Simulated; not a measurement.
Geometry relaxation of GaNH5F

The run: geometry relaxation of GaNH5F. Method and program: RHF/def2-SVP.

The input holds or restrains some coordinates. It belongs to a series of runs on one base structure; here: pulled along the bonds that form and break, towards end B.

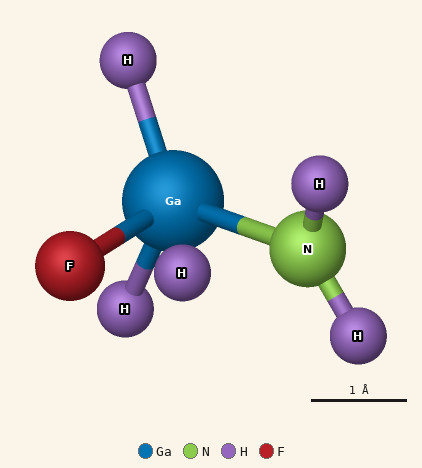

Fig. 1: The structure as given in the input (ball-and-stick view, seen at a tilt). Sticks mark near contacts. Bond lengths as drawn: F–Ga 2.00 Å, Ga–H 1.57 Å, Ga–N 2.28 Å and H–N 1.06 Å.

The input:
```yaml
crystal:
  periodic: [false, false, false]
  atoms:
    - { symbol: Ga, position_ang: [0.0, 0.0, 0.0] }
    - { symbol: "N", position_ang: [0.0, 0.0, 2.28] }
    - { symbol: H, position_ang: [-0.877, -0.2713, 2.81] }
    - { symbol: H, position_ang: [0.877, 0.2713, 2.81] }
    - { symbol: H, position_ang: [1.3596, 0.0, -0.785] }
    - { symbol: H, position_ang: [-1.3596, 0.0, -0.785] }
    - { symbol: F, position_ang: [-0.2501, 1.8814, 0.6306] }
    - { symbol: H, position_ang: [-0.1688, 1.2696, 1.7609] }
basis:
  gaussian: { orbitals: def2-SVP }
hamiltonian:
  xc: hf
relax:
  f_tol: 0.15
  max_steps: 25
  restrain:
    - { distance: [0, 6], at: 1.7, k: 30.0 }
    - { distance: [7, 1], at: 1.06, k: 30.0 }
    - { distance: [0, 1], at: 3.13, k: 30.0 }
    - { distance: [7, 6], at: 2.12, k: 30.0 }
output:
  orbitals: {}
```

Command:
```bash
dft run input.yaml --threads 1 --pin off --max-ram 2048MiB --backend cpu --events-out ev --progress --plain --runs-dir out
```

What the program printed:
```
The last accepted step is kept in [file] (removed where the run ends without a failure and the disk answers)
Engine: dft, aarch64-unknown-linux-gnu
Functional definition: HF
  exchange = exact_x
  correlation = 0
916 factors; integrals over basis functions are off by at most 2.9e-4 eV
mean field evaluation 1: about -56587.5445 eV, gradient 3.3e1 eV
mean field evaluation 2: about -56587.5742 eV, gradient 3.4e1 eV
mean field evaluation 4: about -56589.9540 eV, gradient 2.2e0 eV
mean field evaluation 8: about -56589.9780 eV, gradient 2.1e-1 eV
mean field -56589.97814334 eV, -2079.6433387027 hartree, gradient 1.3e-5 eV, S^2 0.000000; 0 other end points of the search recorded, 0 dependent functions left out
the calculation of the forces begins
reference -56589.97814334 eV, -2079.6433387027 hartree; 26, 26 occupied and 59, 59 virtual orbitals, 916 factors
relax step   1: F+E_penalty+E_count = -56589.97814334 eV  Δ(F+E_penalty+E_count) = +0.000e0 eV  max|allowed force component| = 3.723e0 eV/Å  E_restraint = 24.12997627 eV  max|allowed force component, restraints' pulls added| = 2.576e1 eV/Å  Δτ_max = 0.0000 Å  (35 SCF iters, accepted)
  distance Ga 0 - F 6 = 2.0000 Å
  distance H 7 - N 1 = 1.3820 Å
  distance Ga 0 - N 1 = 2.2800 Å
  distance H 7 - F 6 = 1.2878 Å
these checks for a lower state are left out or cut short: starts, cluster_reference, orbital_swaps, neighbouring_geometries, increment
916 factors; integrals over basis functions are off by at most 4.7e-4 eV
mean field evaluation 16: about -56590.6081 eV, gradient 3.1e-3 eV
mean field -56590.60806847 eV, -2079.6664880243 hartree, gradient 2.5e-5 eV, S^2 0.000000; 0 other end points of the search recorded, 0 dependent functions left out
[... from here on the field's lines of each further geometry are left out, up to the last ...]
relax step   2: F+E_penalty+E_count = -56590.60806847 eV  Δ(F+E_penalty+E_count) = -6.299e-1 eV  max|allowed force component| = 4.920e0 eV/Å  E_restraint = 9.88454416 eV  max|allowed force component, restraints' pulls added| = 1.824e1 eV/Å  Δτ_max = 0.1944 Å  (32 SCF iters, accepted)
relax step   3: F+E_penalty+E_count = -56591.27901937 eV  Δ(F+E_penalty+E_count) = -6.710e-1 eV  max|allowed force component| = 3.744e0 eV/Å  E_restraint = 2.50323607 eV  max|allowed force component, restraints' pulls added| = 7.769e0 eV/Å  Δτ_max = 0.1948 Å  (31 SCF iters, accepted)
relax step   4: F+E_penalty+E_count = -56591.50268345 eV  Δ(F+E_penalty+E_count) = -2.237e-1 eV  max|allowed force component| = 3.008e0 eV/Å  E_restraint = 0.22093651 eV  max|allowed force component, restraints' pulls added| = 2.318e0 eV/Å  Δτ_max = 0.1947 Å  (31 SCF iters, accepted)
relax step   5: F+E_penalty+E_count = -56591.67585231 eV  Δ(F+E_penalty+E_count) = -1.732e-1 eV  max|allowed force component| = 2.554e0 eV/Å  E_restraint = 0.11290783 eV  max|allowed force component, restraints' pulls added| = 1.147e0 eV/Å  Δτ_max = 0.1999 Å  (30 SCF iters, accepted)
relax step   6: F+E_penalty+E_count = -56591.71003738 eV  Δ(F+E_penalty+E_count) = -3.419e-2 eV  max|allowed force component| = 1.733e0 eV/Å  E_restraint = 0.10006750 eV  max|allowed force component, restraints' pulls added| = 1.588e0 eV/Å  Δτ_max = 0.1916 Å  (31 SCF iters, accepted)
relax step   7: F+E_penalty+E_count = -56591.85316198 eV  Δ(F+E_penalty+E_count) = -1.431e-1 eV  max|allowed force component| = 9.764e-1 eV/Å  E_restraint = 0.03548734 eV  max|allowed force component, restraints' pulls added| = 2.160e-1 eV/Å  Δτ_max = 0.2000 Å  (30 SCF iters, accepted)
relax step   8: F+E_penalty+E_count = -56591.86938802 eV  Δ(F+E_penalty+E_count) = -1.623e-2 eV  max|allowed force component| = 9.851e-1 eV/Å  E_restraint = 0.03593166 eV  max|allowed force component, restraints' pulls added| = 1.052e-1 eV/Å  Δτ_max = 0.1524 Å  (30 SCF iters, accepted)
relax step   9: F+E_penalty+E_count = -56591.84692877 eV  Δ(F+E_penalty+E_count) = +2.246e-2 eV  max|allowed force component| = 8.786e-1 eV/Å  E_restraint = 0.03703835 eV  max|allowed force component, restraints' pulls added| = 7.074e-1 eV/Å  Δτ_max = 0.1957 Å  (31 SCF iters, rejected (line search))
relax step  10: F+E_penalty+E_count = -56591.87144709 eV  Δ(F+E_penalty+E_count) = -2.059e-3 eV  max|allowed force component| = 9.257e-1 eV/Å  E_restraint = 0.03538528 eV  max|allowed force component, restraints' pulls added| = 2.337e-1 eV/Å  Δτ_max = 0.0952 Å  (31 SCF iters, accepted)
the calculation of the forces begins
reference -56591.87569434 eV, -2079.7130724159 hartree; 26, 26 occupied and 59, 59 virtual orbitals, 916 factors
relax step  11: F+E_penalty+E_count = -56591.87569434 eV  Δ(F+E_penalty+E_count) = -4.247e-3 eV  max|allowed force component| = 9.645e-1 eV/Å  E_restraint = 0.03544638 eV  max|allowed force component, restraints' pulls added| = 1.059e-2 eV/Å  Δτ_max = 0.0507 Å  (31 SCF iters, accepted)
```

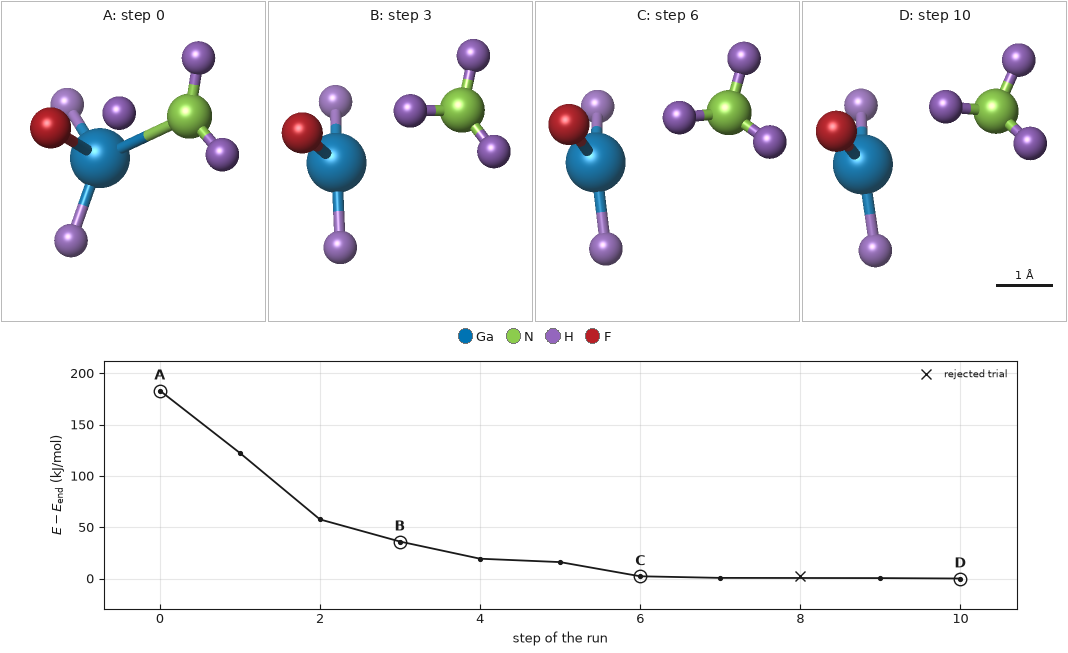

Fig. 2: Frames of the restrained relaxation (ball-and-stick view, seen at an oblique angle) above the curves, on which the letters mark them (the first geometry is step 0 here and step 1 in the log).

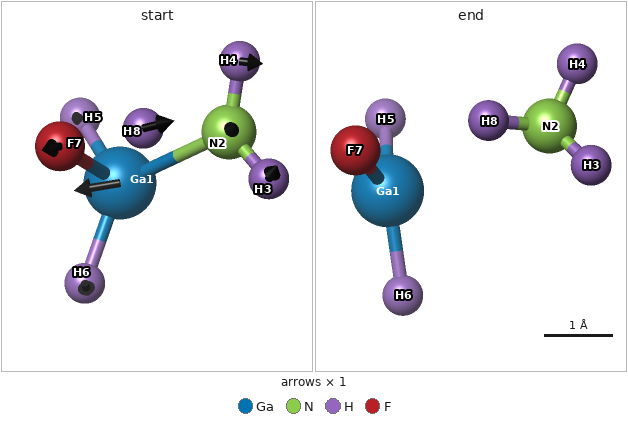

Fig. 3: Before (left) and after (right) the restrained relaxation, at one scale (ball-and-stick view, seen at an oblique angle). The black arrows give the displacements, at true length. Over 10 geometry steps the energy falls by 183.1 kJ/mol. Largest force component: 3.7 eV/Å at the start, 0.96 eV/Å at the end. The line search rejected the trial step at point 8 (counted from 0) and went back. The atom that moves furthest after the best rigid fit is Ga1 (0.70 Å). Largest moves by element: Ga 0.70 Å, H 0.51 Å, F 0.37 Å, N 0.27 Å. Among the contacts that change: Ga1–N2 2.280 → 3.113 Å, N2–H8 1.382 → 1.029 Å, Ga1–F7 2.000 → 1.733 Å, N2–H3 1.060 → 1.005 Å. New bonds form: N2–H8 (1.38 → 1.03 Å). Among the angles that change: H6–Ga1–F7 92.8° → 114.8°, H3–N2–H4 120.0° → 108.0°, H5–Ga1–H6 120.0° → 129.7°. (Atoms are counted from 1 in the order of the input.)

```
  distance Ga 0 - F 6 = 1.7327 Å
  distance H 7 - N 1 = 1.0295 Å
  distance Ga 0 - N 1 = 3.1127 Å
  distance H 7 - F 6 = 2.1279 Å
916 factors; integrals over basis functions are off by at most 7.9e-4 eV
mean field -56591.87569434 eV, -2079.7130724159 hartree, gradient 4.0e-5 eV, S^2 0.000000; 1 other end points of the search recorded, 0 dependent functions left out
the calculation of the forces begins
reference -56591.87569434 eV, -2079.7130724159 hartree; 26, 26 occupied and 59, 59 virtual orbitals, 916 factors
Total energy: -56591.87569434 eV, -2079.7130724159 hartree
Atom 0 at    -0.046694     0.398899    -0.570886 Å, force     0.079068    -0.893443     0.030743 eV/Å
Atom 1 at    -0.033278     0.109594     2.528286 Å, force    -0.106050     0.919453    -0.774003 eV/Å
Atom 2 at    -0.811505    -0.141469     3.112680 Å, force     0.000712     0.003098    -0.010590 eV/Å
Atom 3 at     0.803372     0.046689     3.081872 Å, force    -0.005682     0.001173    -0.003938 eV/Å
Atom 4 at     1.407797    -0.008163    -0.966134 Å, force     0.004090    -0.001012     0.008196 eV/Å
Atom 5 at    -1.408340    -0.251554    -0.969927 Å, force    -0.007508    -0.005931     0.004132 eV/Å
Atom 6 at    -0.179710     1.907611     0.270751 Å, force    -0.082373     0.941125     0.261922 eV/Å
Atom 7 at    -0.150542     1.089392     2.234858 Å, force     0.117743    -0.964463     0.483537 eV/Å
Dipole moment:     0.019552    -0.228058     0.227173 e Å
```

Trajectory as extended XYZ (Å, eV, eV/Å), 11 frames, from step=1 to step=11:
```
8
Properties=species:S:1:pos:R:3:forces:R:3 step=1 energy=-56589.97814
Ga    0.0000    0.0000    0.0000   -0.2405   1.8283   0.7521
N     0.0000    0.0000    2.2800   -0.3316   3.7226  -1.7449
H    -0.8770   -0.2713    2.8100    2.4356   0.5605  -0.5576
H     0.8770    0.2713    2.8100   -2.0922  -1.5350  -0.4202
H     1.3596    0.0000   -0.7850    0.1878  -0.4580   0.5325
H    -1.3596    0.0000   -0.7850   -0.1712  -0.8643   0.4056
F    -0.2501    1.8814    0.6306    0.4568  -0.6950   0.8079
H    -0.1688    1.2696    1.7609   -0.2446  -2.5591   0.2247
8
Properties=species:S:1:pos:R:3:forces:R:3 step=2 energy=-56590.60807
Ga   -0.0097    0.0925   -0.1706   -0.1560   2.6381   1.2117
N    -0.0119    0.0693    2.4072   -0.4449   4.6066  -4.9204
H    -0.8674   -0.2695    2.8341    1.1376   0.3257   0.7699
H     0.8771    0.2593    2.8391   -0.5637  -1.1347   1.1770
H     1.3750   -0.0053   -0.7882    0.7710  -0.5595   0.1381
H    -1.3778   -0.0117   -0.7918   -0.9828  -1.0168  -0.1339
F    -0.2433    1.8712    0.4941    0.4760  -0.8787  -0.3913
H    -0.1610    1.1453    1.8976   -0.2373  -3.9808   2.1489
8
Properties=species:S:1:pos:R:3:forces:R:3 step=3 energy=-56591.27902
Ga   -0.0170    0.1912   -0.3110    0.0227   1.9120   0.9155
N    -0.0187    0.1232    2.4889   -0.2231   1.6763  -3.7444
H    -0.8607   -0.2671    2.8567    0.6458  -0.0637   1.1289
H     0.8834    0.2446    2.8709    0.2446  -1.1370   1.6385
H     1.3931   -0.0157   -0.7896    0.9325  -0.5901  -0.0432
H    -1.4016   -0.0306   -0.7987   -1.2717  -1.1051  -0.3511
F    -0.2329    1.8651    0.3426    0.3785  -0.1209  -0.0465
H    -0.1645    1.0404    2.0617   -0.7293  -0.5716   0.5023
8
Properties=species:S:1:pos:R:3:forces:R:3 step=4 energy=-56591.50268
Ga   -0.0231    0.3057   -0.4684   -0.0157  -0.0888   0.3202
N    -0.0214    0.1302    2.5532    0.5414   1.8422  -3.0078
H    -0.8459   -0.2861    2.9133    0.3514  -0.3006   1.1482
H     0.9009    0.1979    2.9389   -0.5739  -0.9591   1.0489
H     1.4339   -0.0433   -0.7961    0.2934  -0.3347  -0.1037
H    -1.4561   -0.0874   -0.8179   -0.3964  -0.7128  -0.2627
F    -0.2079    1.8810    0.2407    0.1541   1.1705   0.4057
H    -0.1993    1.0528    2.1579   -0.3542  -0.6167   0.4512
8
Properties=species:S:1:pos:R:3:forces:R:3 step=5 energy=-56591.67585
Ga   -0.0023    0.3576   -0.5070   -0.1409  -0.3854   0.3570
N    -0.0700    0.1221    2.5447   -0.2936   1.6262  -2.5538
H    -0.7954   -0.2731    3.1062    0.7210  -0.1714   0.7263
H     0.8985    0.1970    2.7982   -0.4395  -0.6416   1.0091
H     1.4388   -0.0807   -0.8502    0.1794  -0.1500  -0.0611
H    -1.4210   -0.1248   -0.8700   -0.1878  -0.3452  -0.1919
F    -0.1261    1.8999    0.2884    0.1074   0.9360   0.2191
H    -0.3413    1.0531    2.2111    0.0538  -0.8686   0.4953
8
Properties=species:S:1:pos:R:3:forces:R:3 step=6 energy=-56591.71004
Ga   -0.0168    0.4318   -0.5644    0.2013  -0.8367   0.2175
N    -0.0666    0.0954    2.5411   -0.9882   1.5608  -0.6185
H    -0.6936   -0.3411    3.2374    1.2680   0.6003  -0.6178
H     0.8733    0.3408    2.8890   -1.3718  -0.4307   0.0328
H     1.3892   -0.1647   -0.9495   -0.1539   0.1495   0.0130
H    -1.4255   -0.1375   -0.9644    0.0793   0.2064   0.0621
F     0.0435    1.9358    0.3217   -0.1120   0.4833  -0.0287
H    -0.5224    0.9905    2.2106    1.0773  -1.7329   0.9396
8
Properties=species:S:1:pos:R:3:forces:R:3 step=7 energy=-56591.85316
Ga   -0.0218    0.4054   -0.5645    0.0697  -0.9513   0.0529
N    -0.0531    0.1156    2.5302   -0.2299   0.6827  -0.8187
H    -0.7399   -0.2692    3.1599    0.1061   0.1971  -0.1269
H     0.8274    0.1931    3.0157   -0.2160   0.0770  -0.0762
H     1.4038   -0.0859   -0.9650    0.0096   0.0094  -0.0156
H    -1.4224   -0.1749   -0.9268   -0.0355  -0.0204  -0.0315
F    -0.0712    1.9191    0.2743   -0.0460   0.9764   0.2821
H    -0.3417    1.0478    2.1977    0.3420  -0.9709   0.7339
8
Properties=species:S:1:pos:R:3:forces:R:3 step=8 energy=-56591.86939
Ga   -0.0304    0.4009   -0.5700   -0.0368  -0.9007   0.0511
N    -0.0758    0.1063    2.5278   -0.0089   0.9460  -0.8380
H    -0.7852   -0.1370    3.1964   -0.0036   0.0172  -0.0249
H     0.8199    0.0451    2.9801   -0.0332  -0.0128   0.0622
H     1.4237   -0.0173   -0.9530    0.0135   0.0013   0.0127
H    -1.3983   -0.2405   -0.9669    0.0259   0.0005  -0.0214
F    -0.1631    1.9094    0.2731   -0.0442   0.9336   0.2537
H    -0.2097    1.0842    2.2341    0.0873  -0.9851   0.5044
8
Properties=species:S:1:pos:R:3:forces:R:3 step=9 energy=-56591.84693 accepted=F
Ga   -0.0594    0.4035   -0.5761    0.2031  -0.8786   0.0547
N    -0.0002    0.1132    2.5269   -0.2316   0.7052   0.0444
H    -0.7833   -0.2423    3.0785    0.6883   0.2722  -0.3052
H     0.8260    0.1750    3.1264   -0.7074  -0.1702  -0.4237
H     1.3824   -0.0732   -0.9494   -0.0346   0.0262  -0.0182
H    -1.4341   -0.2052   -1.0090    0.0058   0.0636   0.0614
F    -0.1216    1.9077    0.2872   -0.1307   0.8569   0.1774
H    -0.2286    1.0724    2.2368    0.2070  -0.8754   0.4092
8
Properties=species:S:1:pos:R:3:forces:R:3 step=10 energy=-56591.87145
Ga   -0.0512    0.4019   -0.5759    0.1017  -0.9190   0.0545
N    -0.0337    0.1102    2.5272   -0.0837   0.8598  -0.5239
H    -0.7929   -0.1743    3.1288    0.1991   0.0719  -0.1092
H     0.8221    0.0902    3.0639   -0.2337  -0.0605  -0.0937
H     1.4030   -0.0358   -0.9435   -0.0165   0.0099  -0.0112
H    -1.4163   -0.2331   -0.9990    0.0222   0.0408   0.0239
F    -0.1581    1.9065    0.2781   -0.1025   0.9229   0.2282
H    -0.1917    1.0855    2.2419    0.1134  -0.9257   0.4315
8
Properties=species:S:1:pos:R:3:forces:R:3 step=11 energy=-56591.87569
Ga   -0.0467    0.3989   -0.5709    0.0791  -0.8934   0.0307
N    -0.0333    0.1096    2.5283   -0.1061   0.9195  -0.7740
H    -0.8115   -0.1415    3.1127    0.0007   0.0031  -0.0106
H     0.8034    0.0467    3.0819   -0.0057   0.0012  -0.0039
H     1.4078   -0.0082   -0.9661    0.0041  -0.0010   0.0082
H    -1.4083   -0.2516   -0.9699   -0.0075  -0.0059   0.0041
F    -0.1797    1.9076    0.2708   -0.0824   0.9411   0.2619
H    -0.1505    1.0894    2.2349    0.1177  -0.9645   0.4835
```

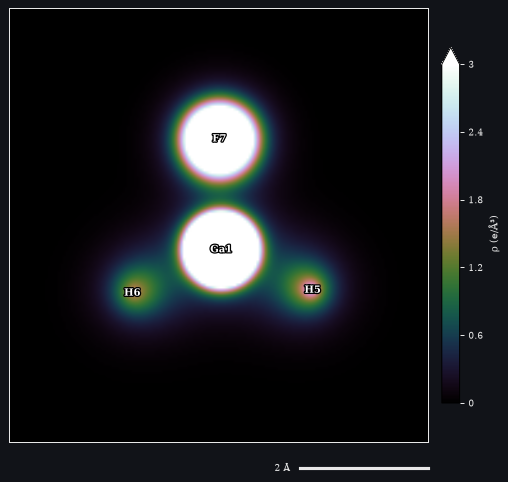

Fig. 4: Electron density on the plane of atoms H5, Ga1 and F7. Atoms in the plane: Ga, H and F. Ga–F (1.73 Å): ρ is about 0.86 e/Å³ halfway. Ga–H (1.56 Å): ρ at the midpoint is about 0.97 e/Å³, with its minimum of 0.78 e/Å³ about 0.9 Å from Ga.

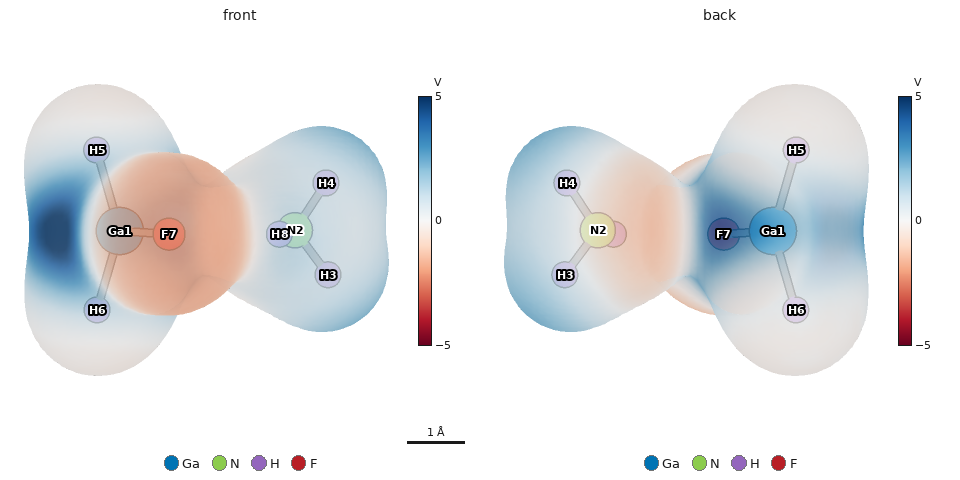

Fig. 5: The electrostatic potential painted on the density surface at 0.004 e/bohr³, seen face on and from behind; red is negative and blue positive.

Key numbers:

- outcome: converged under the restraints of the input
- total energy: −56591.8757 eV
- mean-field energy: −56591.8757 eV
- largest force (length of the vector) at the end, held atoms and coordinates included: 1.207 eV/Å
- hardware: 1 thread of Arm Neoverse V2, 24 GiB of memory available, shared host
- wall time: 15 s
- peak memory: 0.16 GiB
